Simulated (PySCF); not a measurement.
C4H9ClSi2

```xyz
16

C    -2.1096    1.0100    0.2058
C    -1.8123   -0.2766    0.9485
Cl   -3.3654   -1.0882    1.3678
Si   -0.7744   -1.5440   -0.0535
C     0.8418   -0.7094   -0.3935
C     1.9001   -0.1599   -0.6081
Si    3.5140    0.6913   -0.9248
H    -1.1716    1.5148   -0.0199
H    -2.7309    1.6765    0.8026
H    -2.6260    0.8042   -0.7294
H    -1.3472   -0.0477    1.9093
H    -0.5698   -2.7374    0.7684
H    -1.4762   -1.8288   -1.3068
H     3.2263    1.9636   -1.5924
H     4.1652    0.9184    0.3675
H     4.3285   -0.1778   -1.7768
```

Geometry: GFN2-xTB, NEB image 0 of 0 to 8.

Level of theory: PBE0/pcSseg-1, SCF density, gas phase, non-relativistic in PySCF 2.14.0.

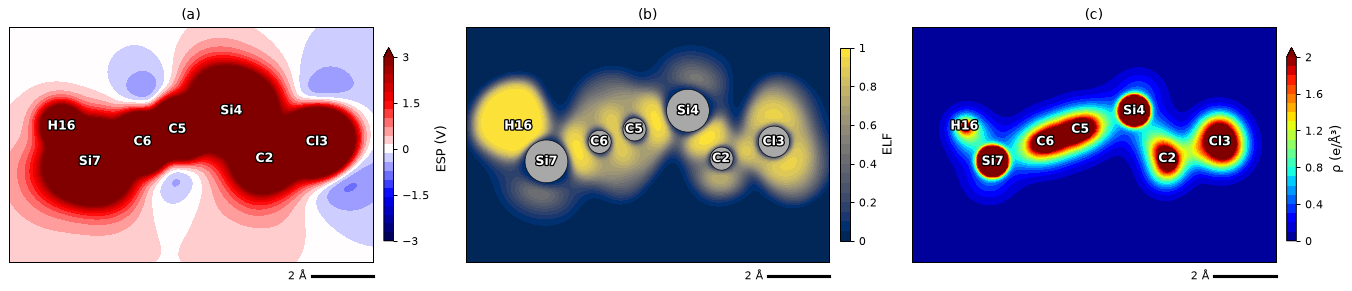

Figure 1. (a) molecular electrostatic potential; (b) ELF; (c) total electron density on the plane of atoms C6, Si7 and H16. Grey discs cover the atomic cores in the ELF map.

### Read the bonding off the picture.

- Atoms in the plane: C, Cl, Si and H.
- C–C (1.21 Å): the density is about 2.8 e/Å³ at the midpoint; the ELF peaks at about 0.85 between the atoms: a short, multiple covalent bond.
- C–Cl (1.80 Å): ρ is about 1.3 e/Å³ halfway; the ELF peaks at about 0.90 between the atoms: a covalent bond.
- C–Si (1.85 Å): the density is about 0.92 e/Å³ at the midpoint; the ELF peaks at about 0.95 between the atoms, as expected for localised, covalent bonding.
- C–Si (1.92 Å): ρ is about 0.92 e/Å³ halfway; the ELF peaks at about 1 between the atoms, as expected for a covalent bond.
- Si–H (1.46 Å): ρ is about 0.82 e/Å³ halfway; the ELF climbs to about 1 towards the hydrogen, as it does in any bond to H.
- The ELF also peaks beside Cl3, away from the bonds: lone-pair regions.
- In this plane, outside the dense part of the molecule, the potential is most negative (−0.7 V) near Cl3.

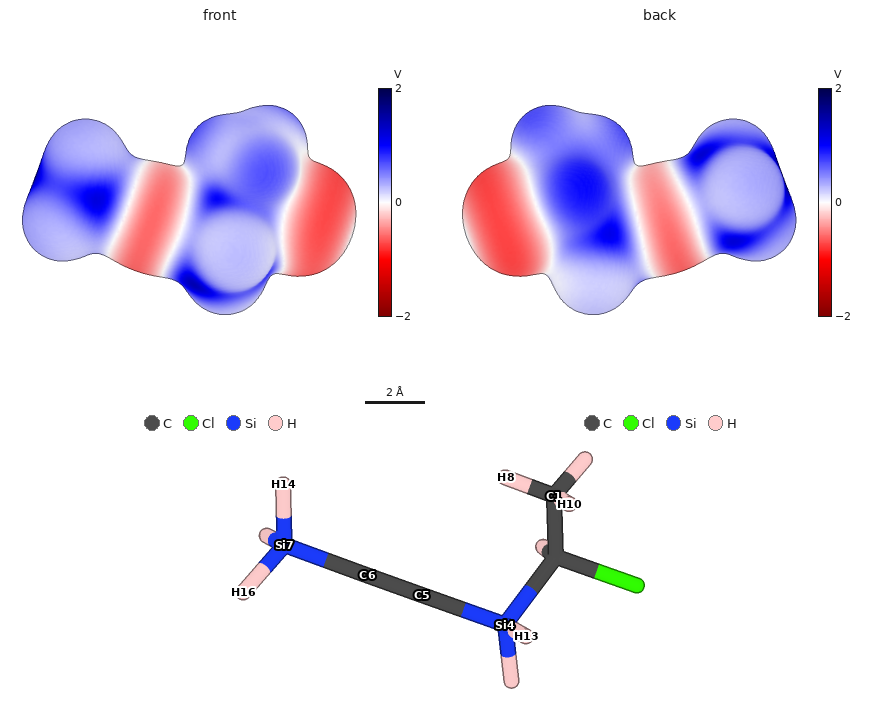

Figure 2. The electrostatic potential painted on the density surface at 0.002 e/bohr³, seen from the front and from behind; the colour scale runs from red (negative) to blue (positive). The bare structure is drawn below in the same view.

### Where is the surface potential most negative and most positive?

The most negative region (about −0.7 V, or −16 kcal/mol for a unit charge) lies over Cl3, the most positive (about +1.6 V, or +37 kcal/mol for a unit charge) over Si7.

### What dipole moment does the calculation give?

Its dipole moment is 2.32 D.

Cost: the PBE0/pcSseg-1 NMR shielding run behind this (16 atoms in its input) needed 24 s (wall time) on one thread of AMD EPYC 9R14, with a peak memory of 0.83 GiB. The host was shared with other jobs.
